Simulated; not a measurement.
A series of calculations on CH$_{4}$OS$_{2}$

Part 1: Relaxation

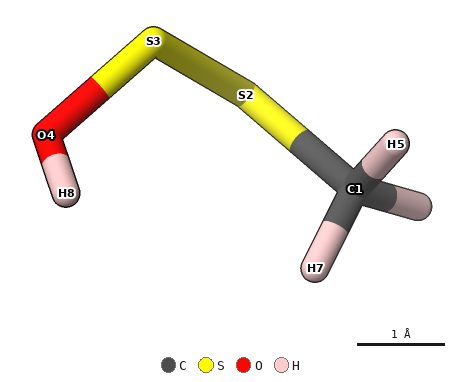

CH$_{4}$OS$_{2}$, before the relaxation. A stick model, seen at a tilt.

The run was meant to prepare an end point of a later path (torsion) calculation, from a guessed geometry; whether the relaxed structure still is that end point isn't judged here.

Computed with RKS B3LYP-D4/6-31G* in the program.

Input
```yaml
crystal:
  periodic: [false, false, false]
  atoms:
    - { symbol: C, position_ang: [-0.42729, 1.14723, -0.51994] }
    - { symbol: S, position_ang: [0.25087, 0.72614, 1.13078] }
    - { symbol: S, position_ang: [1.39519, -0.88168, 0.75686] }
    - { symbol: O, position_ang: [0.41583, -2.21011, 0.97009] }
    - { symbol: H, position_ang: [0.38326, 1.1864, -1.23975] }
    - { symbol: H, position_ang: [-0.8904, 2.12267, -0.42009] }
    - { symbol: H, position_ang: [-1.17044, 0.41073, -0.80884] }
    - { symbol: H, position_ang: [0.04296, -2.50138, 0.13088] }
basis:
  gaussian: { orbitals: "6-31G*" }
hamiltonian:
  xc: b3lyp
  dispersion: d4
relax:
  f_tol: 0.015
  max_steps: 40
```

Launched with:
```bash
dft run input.yaml --threads 1 --pin off --max-ram 2048MiB --backend cpu --events-out ev --progress --plain --runs-dir out
```

Q: Where does the relaxation end?

A: The atom that moves furthest after the best rigid fit is H5 (0.078 Å). Largest moves by element: H 0.078 Å, S 0.070 Å, O 0.055 Å, C 0.010 Å. Near-neighbour distances that change, for instance: S2–S3 2.009 → 2.053 Å, S3–O4 1.664 → 1.698 Å, O4–H8 0.963 → 0.973 Å, C1–H5 1.085 → 1.092 Å. Among the angles between lasting bonds that change: S3–O4–H8 110.9° → 106.9°. Over 4 accepted moves (5 points after the start) the energy falls by 5.47 kJ/mol. Largest force component: 0.84 eV/Å at the start, 0.013 eV/Å at the end. The line search rejected the trial step at point 2 of the run, counted from 0.

The structure at the end:

```xyz
8

C    -0.4179    1.1435   -0.5210
S     0.3057    0.7610    1.1248
S     1.4294   -0.9260    0.7993
O     0.3858   -2.2514    0.9898
H     0.3665    1.2549   -1.2723
H    -0.9527    2.0917   -0.4098
H    -1.1268    0.3698   -0.8235
H     0.0099   -2.4434    0.1126
```

After the run, drawn alike:

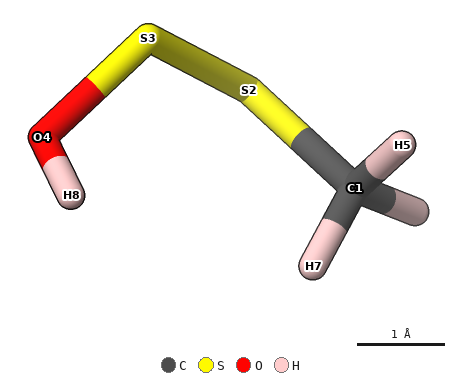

Part 2: Relaxation

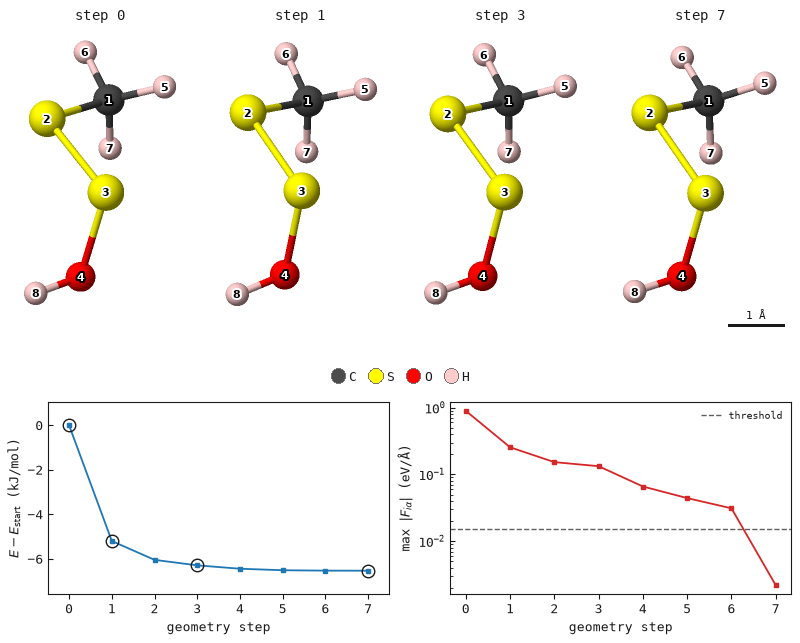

Frames of a relaxation of CH4OS2, marked on the history of the run. A ball-and-stick model, seen from a free direction.

The run was meant to prepare an end point of a later path (torsion) calculation, from a guessed geometry; whether the relaxed structure still is that end point isn't judged here.

Computed with RKS B3LYP-D4/6-31G*.

The input:
```yaml
crystal:
  periodic: [false, false, false]
  atoms:
    - { symbol: C, position_ang: [-0.42729, 1.14723, -0.51994] }
    - { symbol: S, position_ang: [0.25087, 0.72614, 1.13078] }
    - { symbol: S, position_ang: [1.39519, -0.88168, 0.75686] }
    - { symbol: O, position_ang: [0.41583, -2.21011, 0.97009] }
    - { symbol: H, position_ang: [0.38326, 1.1864, -1.23975] }
    - { symbol: H, position_ang: [-0.8904, 2.12267, -0.42009] }
    - { symbol: H, position_ang: [-1.17044, 0.41073, -0.80884] }
    - { symbol: H, position_ang: [0.38331, -2.46872, 1.89756] }
basis:
  gaussian: { orbitals: "6-31G*" }
hamiltonian:
  xc: b3lyp
  dispersion: d4
relax:
  f_tol: 0.015
  max_steps: 40
```

Launched with:
```bash
dft run input.yaml --threads 1 --pin off --max-ram 2048MiB --backend cpu --events-out ev --progress --plain --runs-dir out
```

What happens along the run?

Answer. The atom that moves furthest after the best rigid fit is H7 (0.15 Å). Largest moves by element: H 0.15 Å, S 0.15 Å, O 0.09 Å, C 0.03 Å. Among the contacts that change: S2–S3 2.009 → 2.054 Å, S3–O4 1.664 → 1.697 Å, O4–H8 0.963 → 0.974 Å, C1–H5 1.085 → 1.092 Å. Among the angles between lasting bonds that change: S3–O4–H8 110.9° → 106.7°. Over 7 geometry steps the energy falls by 6.53 kJ/mol. The largest force component goes from 0.9 to 0.0022 eV/Å. From step 0 to 1: S3 moves most (0.16 Å), energy −5.19 kJ/mol. From step 1 to 3: S3 moves most (0.08 Å), energy −1.09 kJ/mol. From step 3 to 7: H atoms move most (0.07 Å), energy −0.24 kJ/mol.

```json
{"step": "0", "E − E(0), kJ/mol": "0.00", "largest force component, eV/Å": "0.8974"}
{"step": "1", "E − E(0), kJ/mol": "-5.19", "largest force component, eV/Å": "0.2552"}
{"step": "2", "E − E(0), kJ/mol": "-6.04", "largest force component, eV/Å": "0.1528"}
{"step": "3", "E − E(0), kJ/mol": "-6.29", "largest force component, eV/Å": "0.1329"}
{"step": "4", "E − E(0), kJ/mol": "-6.44", "largest force component, eV/Å": "0.0659"}
{"step": "5", "E − E(0), kJ/mol": "-6.51", "largest force component, eV/Å": "0.0442"}
{"step": "6", "E − E(0), kJ/mol": "-6.52", "largest force component, eV/Å": "0.0311"}
{"step": "7", "E − E(0), kJ/mol": "-6.53", "largest force component, eV/Å": "0.0022"}
```

Part 3: Path

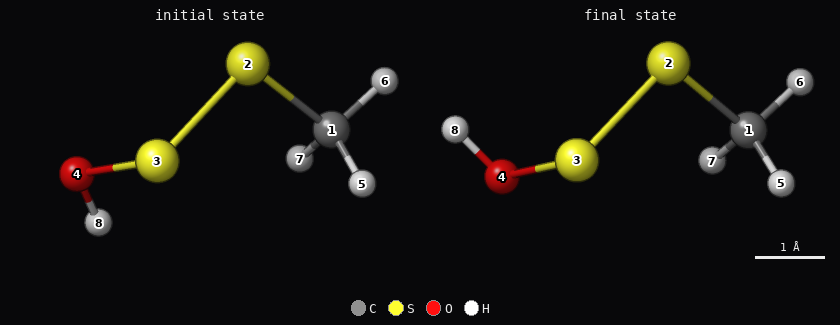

The two relaxed end points of a path for CH4OS2. The picture is a ball-and-stick view, seen from a free direction.

The calculation used RKS B3LYP-D4/6-31G* in the program.

Set-up: 5 movable images; climbing image; force threshold 0.05 eV/Å; iteration limit 60.

Start:
```xyz
8

C    -0.4181    1.1435   -0.5209
S     0.3055    0.7610    1.1249
S     1.4296   -0.9258    0.7993
O     0.3863   -2.2514    0.9896
H     0.3663    1.2551   -1.2723
H    -0.9531    2.0915   -0.4096
H    -1.1269    0.3696   -0.8234
H     0.0104   -2.4434    0.1125
```

End:
```xyz
8

C    -0.4081    1.2329   -0.5496
S     0.1936    0.6193    1.0745
S     1.3731   -0.9831    0.5639
O     0.3112   -2.2815    0.3032
H     0.4315    1.5206   -1.1854
H    -1.0306    2.1085   -0.3421
H    -1.0098    0.4649   -1.0388
H     0.1390   -2.6816    1.1743
```

Predict the minimum-energy path and its barrier.

The highest point, image 3, lies 5.8 kcal/mol above the start and 7.1 kcal/mol above the end; the end is at −1.3 kcal/mol relative to the start. The motion is a rotation about the S3–O4 bond by about 185°. No bond forms or breaks between the ends. Among the angles between lasting bonds that change up to the highest image: S2–S3–O4 106.7° → 100.4°, S3–O4–H8 106.9° → 104.6°. The band converged in 7 iterations. The largest component of the band force went from 20 to 0.019 eV/Å. The climbing image converged on the top of the path. Its vibrational analysis gives one imaginary mode (393i cm⁻¹), as a transition state must have.

Energies of the converged images:

```tsv
image	path (Å)	E (kcal/mol)
0	0.00	0.0
1	0.36	1.1
2	0.73	4.2
3	1.09	5.8
4	1.46	4.0
5	1.83	0.2
6	2.19	-1.3
```

The geometry at the top of the path:

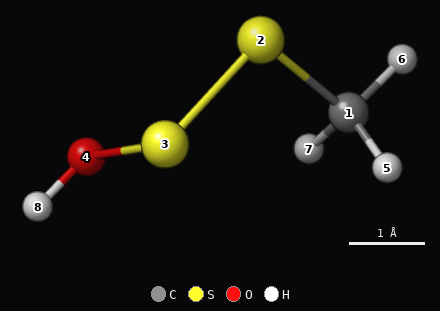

Cost: 73 s on 1 thread of Intel(R) Xeon(R) 6975P-C (Granite Rapids) (shared host), peak memory 0.16 GiB.
